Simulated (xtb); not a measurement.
# C2H3AuOS (Au(CO)(SMe)): GFN2-xTB

What is the energy change on altering one bond length of C2H3AuOS (Au(CO)(SMe)) at GFN2-xTB? 

The results are computed with xtb 6.7.1.

2 further runs of the same task are left out: 2 set aside as unsound or not needed.

**1. The system as given**

The species is C2H3AuOS (8 atoms), meant as a singlet with charge 0. SMILES: `C[S][Au]<-[C-]#[O+]`. The shape comes from GFN2-xTB, which is rough for such elements, and wasn't checked as a minimum. This is one conformer, not always the lowest.

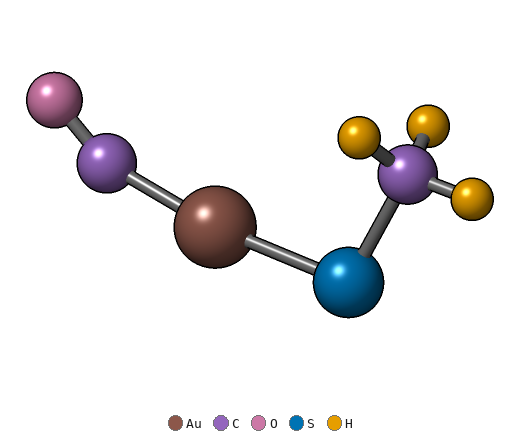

The structure, seen from a chosen angle (gold brown, carbon purple, oxygen pink, sulfur blue, hydrogen amber).

**2. Energy and forces at GFN2-xTB**

Contents of xtb.inp:

```
$chrg 0
$spin 0
$end
```

Contents of geom.xyz:

```xyz
8
Au(CO)(SMe)
Au     0.53709    -1.14194     0.97571
C      0.42601    -1.10647     2.84981
O      0.23785    -0.63201     3.86721
S      0.58988    -0.84285    -1.25789
C     -0.31896     0.70870    -1.55450
H     -1.34420     0.60626    -1.21153
H     -0.30317     0.87893    -2.62645
H      0.17550     1.52938    -1.04237
```

Command:

```console
xtb geom.xyz --grad --gfn2 -I xtb.inp --json > xtb.out 2> xtb.err
```

Standard output:

```text
* xtb version 6.7.1
[...]
          :  # basis functions                  35          :
[...]
          :  # electrons                        34          :
[...]
          :  Hamiltonian                  GFN2-xTB          :
[...]
          :  net charge                          0          :
          :  unpaired electrons                  0          :
[...]
   *** convergence criteria satisfied after 15 iterations ***
[...]
         ::                     SUMMARY                     ::
         :::::::::::::::::::::::::::::::::::::::::::::::::::::
         :: total energy             -16.940099669656 Eh    ::
         :: gradient norm              0.000860966405 Eh/a0 ::
         :: HOMO-LUMO gap              0.979412458731 eV    ::
         ::.................................................::
         :: SCC energy               -17.081561434917 Eh    ::
         :: -> isotropic ES            0.033009244693 Eh    ::
         :: -> anisotropic ES          0.002143761618 Eh    ::
         :: -> anisotropic XC          0.006796696939 Eh    ::
         :: -> dispersion             -0.005244469773 Eh    ::
         :: repulsion energy           0.141461765261 Eh    ::
         :: add. restraining           0.000000000000 Eh    ::
         :: total charge              -0.000000000369 e     ::
         :::::::::::::::::::::::::::::::::::::::::::::::::::::
[...]
        17        2.0000           -0.3523923              -9.5891 (HOMO)
        18                         -0.3163996              -8.6097 (LUMO)
[...]
     #   Z          covCN         q      C6AA      α(0)
     1  79 Au       1.943     0.290   271.149    31.544
     2   6 C        1.831     0.111    28.420     8.613
     3   8 O        0.858    -0.076    16.166     5.391
     4  16 S        1.933    -0.432   160.241    21.306
     5   6 C        3.745    -0.020    21.001     6.537
     6   1 H        0.925     0.035     2.514     2.480
     7   1 H        0.925     0.056     2.244     2.342
     8   1 H        0.925     0.035     2.515     2.480
[...]
molecular dipole:
                 x           y           z       tot (Debye)
 q only:       -0.229       0.128       1.233
   full:       -0.417       0.435       1.513       4.138
molecular quadrupole (traceless):
[...]
          | TOTAL ENERGY              -16.940099669656 Eh   |
          | GRADIENT NORM               0.000860966405 Eh/α |
          | HOMO-LUMO GAP               0.979412458731 eV   |
           -------------------------------------------------
[...]
```

Standard error:

```text
normal termination of xtb
```

It took 0.034 s on 1 thread of Intel Xeon Platinum 8375C at 2.90GHz (Ice Lake), shared host.

**3. The distorted shape**

Contents of input.xyz:

```xyz
8

Au     0.529196    -1.227048     1.511640
C      0.418116    -1.191578     3.385740
O      0.229956    -0.717118     4.403140
S      0.581986    -0.927958    -0.721960
C     -0.326854     0.623592    -1.018570
H     -1.352094     0.521152    -0.675600
H     -0.303170     0.878930    -2.626450
H      0.167606     1.444272    -0.506440
```

Command:

```console
xtb input.xyz --gfn 2 --grad --json --molden > xtb.out
```

Standard output:

```text
* xtb version 6.7.1
[...]
          :  # basis functions                  35          :
[...]
          :  # electrons                        34          :
[...]
          :  Hamiltonian                  GFN2-xTB          :
[...]
          :  net charge                          0          :
          :  unpaired electrons                  0          :
[...]
   *** convergence criteria satisfied after 14 iterations ***
[...]
         ::                     SUMMARY                     ::
         :::::::::::::::::::::::::::::::::::::::::::::::::::::
         :: total energy             -16.872091778603 Eh    ::
         :: gradient norm              0.101227440895 Eh/a0 ::
         :: HOMO-LUMO gap              0.979828165900 eV    ::
         ::.................................................::
         :: SCC energy               -16.996089704848 Eh    ::
         :: -> isotropic ES            0.033341104895 Eh    ::
         :: -> anisotropic ES          0.003051215990 Eh    ::
         :: -> anisotropic XC          0.008343034591 Eh    ::
         :: -> dispersion             -0.005776675438 Eh    ::
         :: repulsion energy           0.123997926245 Eh    ::
         :: add. restraining           0.000000000000 Eh    ::
         :: total charge              -0.000000000380 e     ::
         :::::::::::::::::::::::::::::::::::::::::::::::::::::
[...]
        17        2.0000           -0.3554566              -9.6725 (HOMO)
        18                         -0.3194486              -8.6926 (LUMO)
[...]
     #   Z          covCN         q      C6AA      α(0)
     1  79 Au       1.943     0.297   270.652    31.515
     2   6 C        1.831     0.112    28.395     8.609
     3   8 O        0.858    -0.073    16.120     5.383
     4  16 S        1.933    -0.418   159.592    21.262
     5   6 C        2.882     0.011    27.769     8.639
     6   1 H        0.925     0.043     2.411     2.428
     7   1 H        0.062    -0.014     8.241     5.248
     8   1 H        0.925     0.043     2.414     2.430
[...]
molecular dipole:
                 x           y           z       tot (Debye)
 q only:       -0.201       0.040       1.481
   full:       -0.379       0.342       1.690       4.487
molecular quadrupole (traceless):
[...]
          | TOTAL ENERGY              -16.872091778603 Eh   |
          | GRADIENT NORM               0.101227440895 Eh/α |
          | HOMO-LUMO GAP               0.979828165900 eV   |
           -------------------------------------------------
[...]
```

Standard error:

```text
normal termination of xtb
```

Wall time 0.033 s (1 thread of Intel Xeon Platinum 8375C at 2.90GHz (Ice Lake), shared host).

**4. Results**

At GFN2-xTB:

| quantity | value |
| --- | --- |
| first shape: total energy | -16.94010 Eh |
| first shape: dipole moment | 4.14 D |
| first shape: HOMO energy | -9.59 eV |
| first shape: LUMO energy | -8.61 eV |
| first shape: HOMO–LUMO gap | 0.98 eV |
| first shape: dispersion energy | -13.77 kJ/mol |
| first shape: largest force on an atom | 0.027 eV/Å |
| first shape: mean polarisability (D4 model) | 80.7 bohr³ |
| distorted shape: total energy | -16.87209 Eh |
| distorted shape: dipole moment | 4.49 D |
| distorted shape: HOMO energy | -9.67 eV |
| distorted shape: LUMO energy | -8.69 eV |
| distorted shape: HOMO–LUMO gap | 0.98 eV |
| distorted shape: dispersion energy | -15.17 kJ/mol |
| distorted shape: largest force on an atom | 4.261 eV/Å |
| distorted shape: mean polarisability (D4 model) | 85.5 bohr³ |
| energy change with the C5–H7 bond stretched from 1.085 to 1.628 Å | 1.851 eV |

With the C5–H7 bond stretched from 1.085 to 1.628 Å the energy rises by 1.85 eV (43 kcal/mol). Mulliken charges (first shape) run from -0.43 on S4 to +0.29 on Au1. Mulliken charges (distorted shape) run from -0.42 on S4 to +0.30 on Au1.
